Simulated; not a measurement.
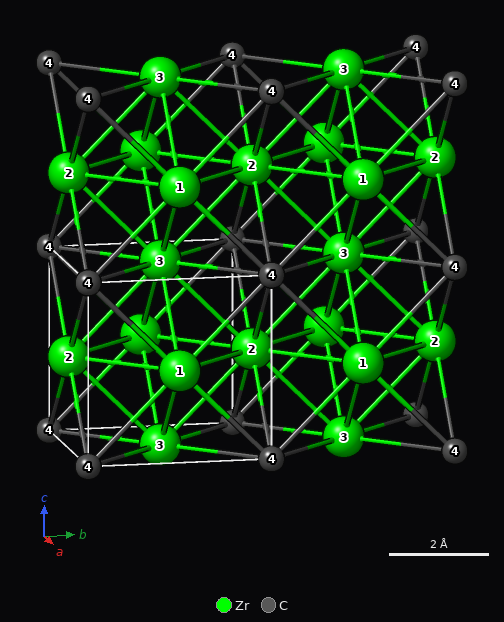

**Figure 1.** The structure as given in the input (ball-and-stick view of the cell of the calculation, repeated 1 × 2 × 2, seen slightly off an axis; atoms are numbered from 1 in the order of the input). Near neighbours in the crystal (not all of them lie inside the picture): Zr has 4 C at 2.69 Å and 8 Zr at 2.69 Å; C has 12 Zr at 2.69 Å.

Single-point calculation of Zr3C

System: Zr3C (Pm-3m, 4 atoms in the cell).
Method: DFT PBE, scalar-relativistic, plane waves, PAW, no spin polarisation.

The structure was made by swapping elements on the sites of another compound; it need not be a known phase. It belongs to a series of runs on one base structure; here: Cu3Au (L1_2) type (Pm-3m, No. 221). Figures and captions count atoms from 1; the log counts them from 0 in places.

Input:
```yaml
crystal:
  lattice:
    - [3.8036323091, 0.0, 0.0]
    - [0.0, 3.8036323091, 0.0]
    - [0.0, 0.0, 3.8036323091]
  atoms:
    - { symbol: Zr, position: [0.0, 0.5, 0.5] }
    - { symbol: Zr, position: [0.5, 0.0, 0.5] }
    - { symbol: Zr, position: [0.5, 0.5, 0.0] }
    - { symbol: C, position: [0.0, 0.0, 0.0] }
basis:
  ecutwfc: 420
kpoints:
  mp_grid: { grid: [6, 6, 6] }
hamiltonian:
  xc: pbe
scf:
  occupations: { method: gaussian, width: 0.1 }
  lower_state_search: "off"
output:
  forces: true
  stress: true
  eigenvalues: true
```

Machine: 1 thread of Arm Neoverse V1, 112 GiB of memory available, shared host.

Launched with:
```bash
dft run input.yaml --threads 1 --pin off --max-ram 2560MiB --backend cpu --events-out ev --progress --plain --runs-dir out
```

Log:
```
Engine: dft, aarch64-unknown-linux-gnu
Pseudopotentials: kind: paw
Pseudopotential: Zr, paw, valence charge 12, recommended cutoff 420 eV (normal), Zr.paw
Pseudopotential: C, paw, valence charge 4, recommended cutoff 420 eV (normal), C.paw
Functional definition: PBE
  parameter kappa = 0.804
  parameter beta = 0.06672455060314922
  exchange = pbe_x(kappa = kappa, mu = beta*pi^2/3)
  correlation = pbe_c(beta = beta)
Crystal: 4 atoms, lattice volume = 55.030 Å³
Basis set: ecut = 420 eV, 1045 PW (Γ), exchange–correlation on 54×54×54 points (8 copies of the dense FFT grid, shifted against one another)
Bands: 24, of which v1, the nominal top of the filled ones, is band 20 counted from 1 (19 counted from 0)
Symmetry: 48 space group operations
Space group: Pm-3m (ITA 221), of the structure as read, at distance tolerance 3.8e-5 Å
k-points: 20 of 216
Non-local potential: Zr, projectors of the file, l = 0: 3, l = 1: 2, l = 2: 2, l = 3: 2
Non-local potential: C, projectors of the file, l = 0: 2, l = 1: 2, l = 2: 1
PAW form: soft (Blöchl's): semilocal exchange-correlation on the pseudo side does not see the compensation charge
PAW one-centre angular grid: Zr, 590 points (default); XC on 64 Gauss nodes
PAW one-centre angular grid: C, 110 points (default); XC on 64 Gauss nodes
Initial density: superposition of atomic densities (neutral atoms: chi_scale 0, normalization atom), corrected by the library's trained network
Initial wavefunctions: pseudopotential atomic-orbital guess
Functional: x = pbe(κ = 0.804, μ = 0.2195149727645171), c = pbe(β = 0.06672455060314922)
SCF iter   1: F=—  HF=-12798.322098 eV  |F-HF|=—  |Δ(HF+E_count)|=         —  Δρ=8.79e-3  dr2=4.21e-2  ethr=1.77e-3  ⟨swp⟩=4.2  Hψ=2037  notcnv=0
preconditioner: auto → Kerker (q_TF=auto, 2.587 Å⁻¹)  [metal: Δε(μ)=0.026 eV  Ē_g=17.269 eV  σ=0.100 eV  W_gap=0.15  n_scr=18 (ndim 8)  ℏωp=29.2 eV  f_vac=0.000  D(μ)=4.26/eV (n_scr^D=56)]
SCF iter   2: F=—  HF=-12798.321871 eV  |F-HF|=—  |Δ(HF+E_count)|=   2.27e-4  Δρ=4.35e-3  dr2=6.19e-3  ethr=1.05e-4  ⟨swp⟩=1.6  Hψ=664  notcnv=0
SCF iter   3: F=—  HF=-12798.321318 eV  |F-HF|=—  |Δ(HF+E_count)|=   5.53e-4  Δρ=1.64e-3  dr2=1.03e-3  ethr=1.55e-5  ⟨swp⟩=1.0  Hψ=476  notcnv=0
SCF iter   4: F=—  HF=-12798.321147 eV  |F-HF|=—  |Δ(HF+E_count)|=   1.71e-4  Δρ=2.25e-4  dr2=1.83e-5  ethr=2.58e-6  ⟨swp⟩=1.0  Hψ=476  notcnv=0
SCF iter   5: F=—  HF=-12798.321176 eV  |F-HF|=—  |Δ(HF+E_count)|=   2.90e-5  Δρ=4.27e-5  dr2=5.59e-7  ethr=4.57e-8  ⟨swp⟩=1.9  Hψ=726  notcnv=0
SCF iter   6: F=-12798.321177 eV  HF=-12798.321177 eV  |F-HF|=2.32e-8  |Δ(HF+E_count)|=   1.63e-7  Δρ=6.98e-6  dr2=3.53e-8  ethr=2.50e-10  ⟨swp⟩=5.1  Hψ=1869  notcnv=0
SCF 1 converged in 6 iterations: F = -12798.321177 eV  dr2 = 3.53e-8
  greatest PAW one-centre occupation: 0.996 electrons in one spin orbital (limit 2), on the Zr atom at site 1 (counted from 0), in its partial waves of l = 0
SCF converged after 6 iterations
Free energy (F): -12798.321177 eV
Harris-Foulkes:  -12798.321177 eV  (|F-HF|=2.32e-8)
Internal energy: -12798.299933 eV  (E = F + TS)
E sigma→0 (E₀):  -12798.310555 eV
Entropy (-TS):   -0.021243 eV (-5.311 meV/atom)
Fermi energy:    19.714756 eV
--- Per-component energies (eV) ---
  E_band       = -32.216707
  E_kinetic    = 1119.261588
  E_local      = -1487.383374  (includes V_loc(G=0)·N_el)
  E_nonlocal   = 273.704058
  E_hartree    = 480.204889
  E_xc         = -543.514321
  E_vxc        = -646.935002  (∫ρ·V_xc dr)
  E_paw        = -8964.268747  (= ΣΔE_a)
  E_vpaw       = -251.270164  (= ΣTr[D̂ρ^β])
  E_aug_tail   = 0.000078  (compensation charges beyond the density's cutoff)
  E_ewald      = -3676.304104
  E_smearing   = -0.021243  (= −TS)
  E_closure    = 0.000000  (closes the sum)
  Σ components = -12798.321177   (vs F -12798.321177, Δ=0.00e0)
--- Forces (eV/Å), atoms counted from 1 ---
  atom   1  Zr     0.00000000    -0.00000000     0.00000000
  atom   2  Zr    -0.00000000    -0.00000000     0.00000000
  atom   3  Zr     0.00000000     0.00000000     0.00000000
  atom   4  C     -0.00000000     0.00000000     0.00000000
  max |Σ_I F_I| component: 2.01e-29 eV/Å
--- Stress (GPa, compression-positive) ---
       38.385248       0.000000       0.000000
        0.000000      38.385248       0.000000
        0.000000       0.000000      38.385248
  P = ⅓ Tr σ = 38.3852 GPa (383.852 kbar)
--- Band table (eV; the first three rows and the last of 20) ---
  k-point 0: bands = ["-29.0576", "-28.0680", "-28.0680", "-8.1361", "-8.1361", "-8.1361", "-6.3545", "-6.3545", "-6.3545", "-5.4216", "-5.4216", "-5.4216", "8.4245", "13.9843", "16.5563", "16.5563", "16.5563", "16.6436", "16.6436", "18.4969", "18.4969", "18.4969", "22.1194", "23.1877"]
  k-point 1: bands = ["-29.0022", "-28.1297", "-28.0664", "-8.0427", "-8.0427", "-7.9951", "-6.4047", "-6.4047", "-6.3868", "-5.6563", "-5.5008", "-5.5008", "8.6929", "14.4613", "16.0254", "16.6161", "16.6161", "16.7035", "17.1369", "18.6226", "18.6226", "18.6871", "22.6691", "22.9655"]
  k-point 2: bands = ["-28.8575", "-28.2866", "-28.0632", "-7.8103", "-7.8103", "-7.5902", "-6.5672", "-6.5672", "-6.4506", "-6.2419", "-5.6412", "-5.6412", "9.3188", "14.7541", "15.6662", "16.4999", "16.4999", "17.0541", "18.4225", "19.6016", "19.6016", "19.6989", "21.6954", "22.9145"]
  k-point 19: bands = ["-28.3895", "-28.3895", "-28.3895", "-9.1387", "-7.9521", "-7.9521", "-7.9521", "-5.4811", "-5.4811", "-5.4339", "-5.4339", "-5.4339", "8.7885", "16.7256", "16.7256", "16.7256", "17.6787", "17.6787", "17.6787", "20.2808", "20.2808", "20.2808", "21.6814", "22.6643"]
```

Key numbers:

```csv
quantity,value
outcome,converged
space group (tolerance 0.01 Å),Pm-3m (221)
electrons treated,40
free energy,−12798.3212 eV
Fermi energy,19.715 eV
gap on the k-point mesh,none (metallic)
pressure,38.39 GPa
largest force (length of the vector),under 0.001 eV/Å
wall time,2.5 s
peak memory,0.31 GiB
```

Remarks:

The cell is under a pressure of 38 GPa at this level, so it is not at its equilibrium volume.
